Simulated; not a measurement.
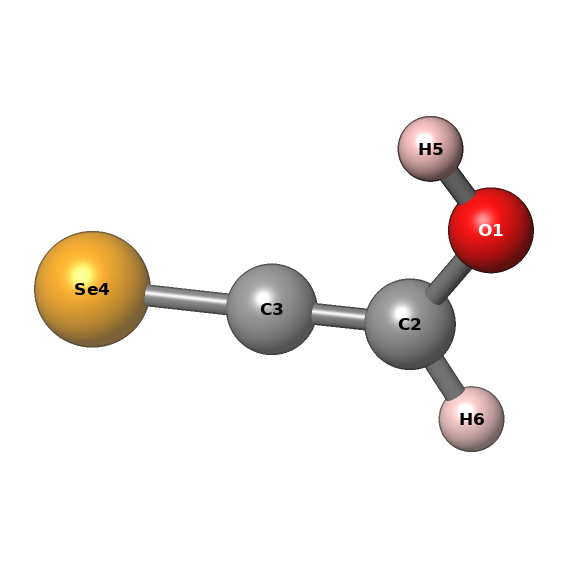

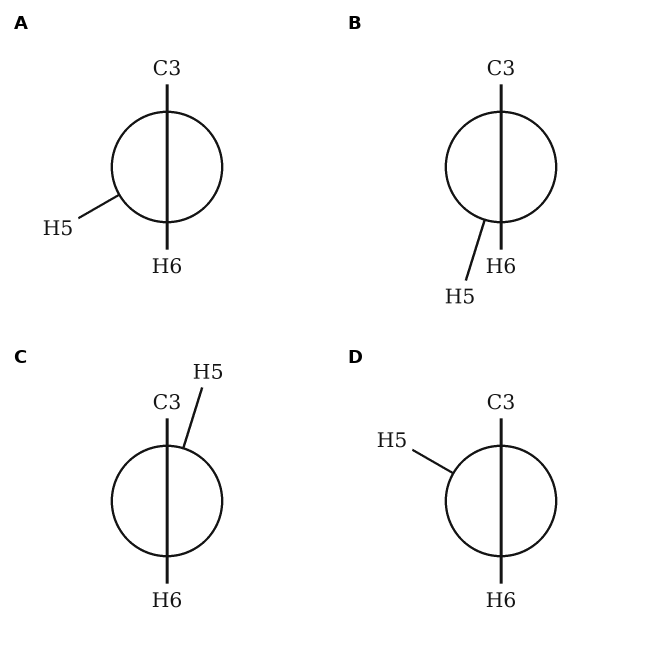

Distant atoms are faded towards the background colour. Bonds that would overlap in a projection are set slightly apart. The geometry was computed by an optimisation with PBE0-D4/def2-TZVP. No frequency run is at hand to confirm it as a minimum.

Q: Which Newman projection shows the view along C2–O1, with C2 in front?

A: C. The torsion angle C3–C2–O1–H5 is 0°, synperiplanar (eclipsed).

The PBE0-D4/def2-TZVP run behind this (6 atoms in its input) took 9 s of wall time on 2 threads of AMD EPYC 9R45. The host was shared, so the time is rough. The program was a development build.
